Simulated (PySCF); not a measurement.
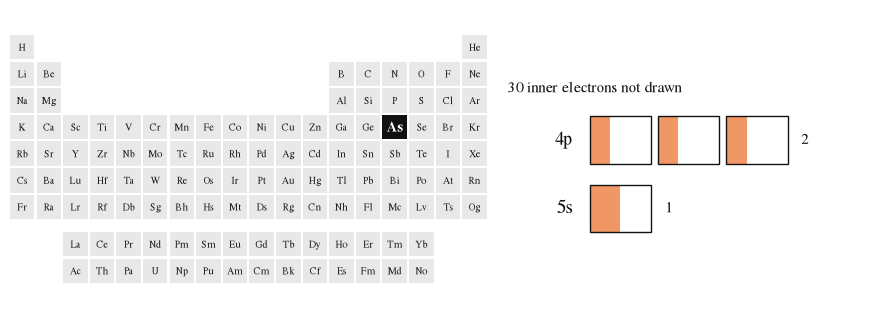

Left, the place of arsenic in the periodic table; right, the outer shells of the nominal configuration: a box for each of the 2l + 1 orbitals, shaded by the share of the shell that is filled, with the electron count at the right.

Atomic calculation for As

- system: As, configuration 1s2 2s2 2p6 3s2 3p6 3d10 4s2 4p2 5s1, multiplicity 4.
- method: unrestricted PBE0, dyall-av2z, non-relativistic, point nucleus (PySCF)

**Input file**
```python
from pyscf import gto, scf, dft, mp, cc
import basis_set_exchange as bse
mol = gto.M(atom="As 0 0 0", charge=0, spin=3, symmetry="D2h",
            basis=gto.basis.parse(bse.get_basis("dyall-av2z", elements=["As"], fmt="nwchem")))
mf = dft.UKS(mol, xc="PBE0")
mf.irrep_nelec = {'Ag': (7, 6), 'B1g': (1, 1), 'B2g': (1, 1), 'B3g': (1, 1), 'B1u': (3, 2), 'B2u': (3, 2), 'B3u': (2, 2)}
mf.kernel()
```

The script is an equivalent of what the driver set up; the driver started from orbitals of its own, so the log can be shorter than this script's would be, and it computed the properties (radii, ⟨L²⟩, response) afterwards. It held the occupations shell by shell, which the script's counts by irreducible representation don't always enforce.

Hardware: 1 CPU thread, shared host.

**Log (extracts)**
```
damping factor = 0
level_shift factor = 0
DIIS = <class 'pyscf.scf.diis.CDIIS'>
diis_start_cycle = 1
diis_space = 10
diis_damp = 0
SCF conv_tol = 1e-09
SCF conv_tol_grad = None
number electrons alpha = 18  beta = 15
XC functionals = PBE0
    C. Adamo and V. Barone.,  J. Chem. Phys. 110, 6158 (1999)
    M. Ernzerhof and G. E. Scuseria.,  J. Chem. Phys. 110, 5029 (1999)
cycle= 1 E= -2235.32118407457  delta_E= -0.0155  |g|= 0.0664  |ddm|= 0.387
cycle= 2 E= -2235.32116915247  delta_E= 1.49e-05  |g|= 0.0781  |ddm|= 0.0611
cycle= 3 E= -2235.32162466943  delta_E= -0.000456  |g|= 0.00238  |ddm|= 0.0239
cycle= 4 E= -2235.32162827681  delta_E= -3.61e-06  |g|= 0.000467  |ddm|= 0.00868
cycle= 5 E= -2235.32162917036  delta_E= -8.94e-07  |g|= 0.000142  |ddm|= 0.0053
cycle= 6 E= -2235.32162935688  delta_E= -1.87e-07  |g|= 2.64e-05  |ddm|= 0.00321
cycle= 7 E= -2235.32162936319  delta_E= -6.31e-09  |g|= 4.58e-06  |ddm|= 0.000681
cycle= 8 E= -2235.3216293632  delta_E= -1.64e-11  |g|= 7.01e-07  |ddm|= 2.72e-05
converged SCF energy = -2235.3216293632  <S^2> = 3.7528118  2S+1 = 4.0014057
```

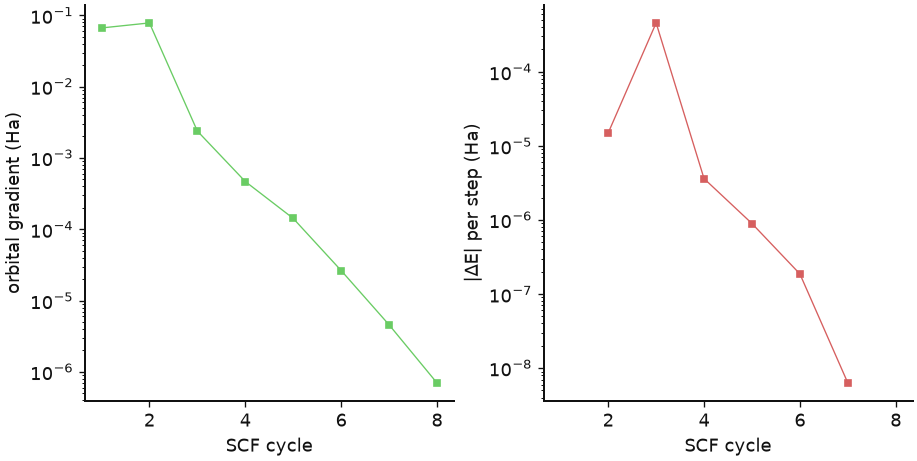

Convergence: orbital gradient and change of the energy from step to step (the smallest changes aren't drawn) against the SCF cycle. The residual falls almost steadily, with no more than small rises or pauses. It goes from 0.066 to 7.0×10⁻⁷ in 8 steps.

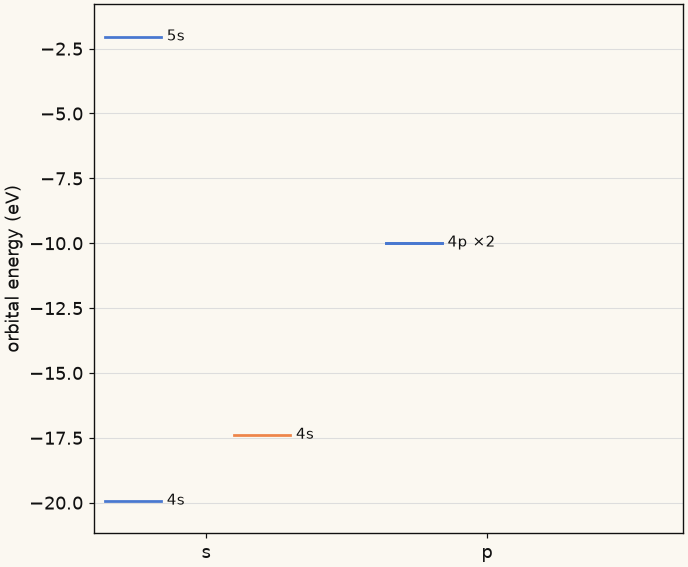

Orbital energies of the mean field, from the top down to −19.9 eV, by angular momentum, α spin at the left of each column and β at the right; ×n counts the orbitals under one label. Empty levels that the record names by l alone aren't drawn. The highest filled orbital is 5s α at −2.04 eV, the lowest empty one p α at −7.55 eV.

**Summary**

- outcome: converged
- total energy: −2235.3216 hartree
- kinetic energy: 2234.0676 hartree
- ⟨S²⟩: 3.753
- ⟨L²⟩: 2.02
- SCF iterations: 8
- CPU time: 25 s (integrals apart)

**Notes**

The driver held the occupations shell by shell, and empty p levels lie below the filled 5s. This is not the ground configuration of the species. To bear in mind: unstable response matrix: no polarizability.
